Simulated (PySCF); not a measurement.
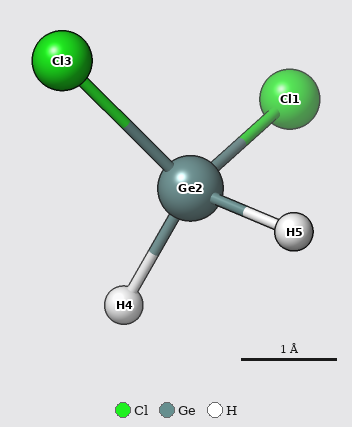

*The input geometry (ball-and-stick view, seen at a tilt; atoms are numbered from 1 in the order of the input). Sticks mark near contacts.*

Bond lengths as drawn: Cl–Ge 2.06 to 2.10 Å and Ge–H 1.50 to 1.52 Å.

NMR shielding calculation of GeH$_{2}$Cl$_{2}$

System: GeH$_{2}$Cl$_{2}$ (dichlorogermane), SMILES [Cl][GeH2][Cl].
Method: GIAO KT2/pcSseg-1 NMR shielding, non-relativistic, gas phase (PySCF 2.14.0).

The geometry comes from this level: GFN2-xTB, MD frame at 10500 fs, 250 K. Figures and captions count atoms from 1; the log counts them from 0 in places.

Input file
```
{"job": {"kind": "nmr", "xc": "KT2", "basis": "pcSseg-1", "pop": false}, "charge": 0, "multiplicity": 1}
Cl    -2.964095    -0.142962     0.291132
Ge    -1.577863    -0.847301    -1.063606
Cl    -1.262177    -2.905686    -0.772991
H     -2.049274    -0.535155    -2.477097
H     -0.377737    -0.004776    -0.771621
```

The first line tells a small driver script what to run in PySCF; the rest is the geometry in Å.

Launch command:
```bash
OMP_NUM_THREADS=1 python <driver script> task.json out
```

Log
```
coarse grid: 24992 points
cycle   1  E = -3013.7028555031  dE = -3.657e-01  |g| = 7.122e-01  |ddm| = 2.201e+00
cycle   2  E = -3013.5911123661  dE =  1.117e-01  |g| = 1.015e+00  |ddm| = 1.334e+00
cycle   3  E = -3013.7577124277  dE = -1.666e-01  |g| = 1.243e-01  |ddm| = 9.857e-01
cycle   4  E = -3013.7618424041  dE = -4.130e-03  |g| = 3.725e-02  |ddm| = 1.805e-01
cycle   5  E = -3013.7622586504  dE = -4.162e-04  |g| = 5.040e-03  |ddm| = 4.109e-02
cycle   6  E = -3013.7622631846  dE = -4.534e-06  |g| = 1.865e-03  |ddm| = 7.362e-03
final grid: 47280 points
cycle   7  E = -3013.7621836706  dE =  1.169e-06  |g| = 2.776e-03  |ddm| = 5.622e-03
cycle   8  E = -3013.7621805825  dE =  3.088e-06  |g| = 4.323e-03  |ddm| = 8.683e-03
cycle   9  E = -3013.7621857880  dE = -5.205e-06  |g| = 1.354e-04  |ddm| = 5.355e-03
cycle  10  E = -3013.7621857932  dE = -5.206e-09  |g| = 2.864e-05  |ddm| = 1.541e-04
cycle  11  E = -3013.7621857934  dE = -1.796e-10  |g| = 4.456e-06  |ddm| = 3.148e-05
```

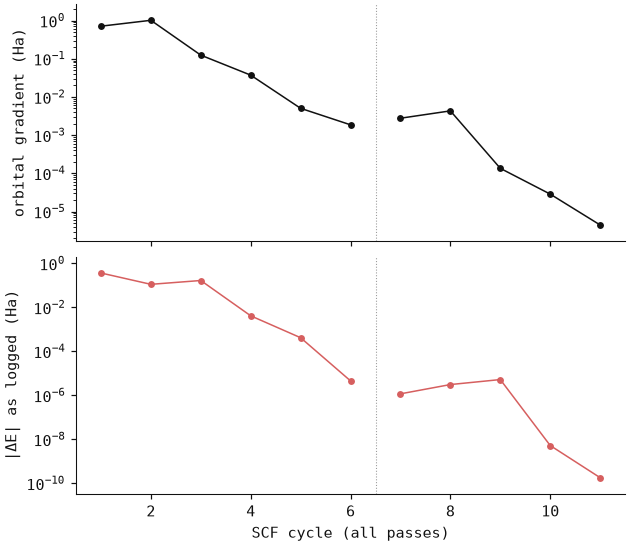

*Convergence of the self-consistent field: orbital gradient and size of the energy change against the SCF cycle. The dotted line marks the change from a coarse to the final integration grid.*

The first 6 cycles use a coarse grid, the final grid takes over at cycle 7, and the field converges after 11 cycles in all.

```
converged SCF energy = -3013.7621857934

GIAO shielding tensors (ppm)
atom      isotropic    diamagn.    paramagn.     s11        s22        s33       span
  0 Cl     915.427    1150.238    -234.811    767.457    904.215   1074.611    307.154
  1 Ge    1285.339    2760.735   -1475.395   1130.734   1308.975   1416.308    285.574
  2 Cl     912.142    1149.684    -237.541    762.057    939.181   1035.188    273.131
  3 H       25.240      26.605      -1.365     17.963     20.608     37.149     19.186
  4 H       25.507      28.992      -3.485     17.798     20.975     37.749     19.951
```

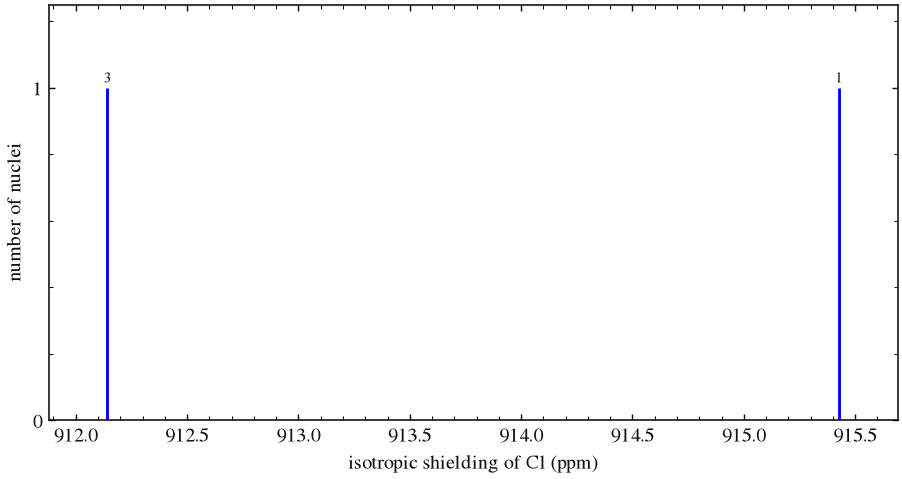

*Isotropic shieldings of the chlorine nuclei in this fixed geometry, labelled by atom number; shielding grows to the right, so chemical shift grows to the left.*

The least shielded is Cl3 (912.1 ppm), the most shielded Cl1 (915.4 ppm).

Results in brief

```csv
quantity,value
outcome,converged
total energy,−3013.762186 hartree
HOMO,−7.74 eV
LUMO,−1.53 eV
dipole moment,1.55 D
"isotropic shielding, Cl",912.1 to 915.4 ppm
"isotropic shielding, Ge",1285.3 ppm
"isotropic shielding, H",25.2 to 25.5 ppm
hardware,"1 CPU thread, shared host"
wall time,3.6 s
peak memory,0.42 GiB
```

Spin–orbit coupling is left out, which matters for the heavy atoms.

Hardware used: one thread of AMD EPYC 9B45. The machine was shared with other jobs.
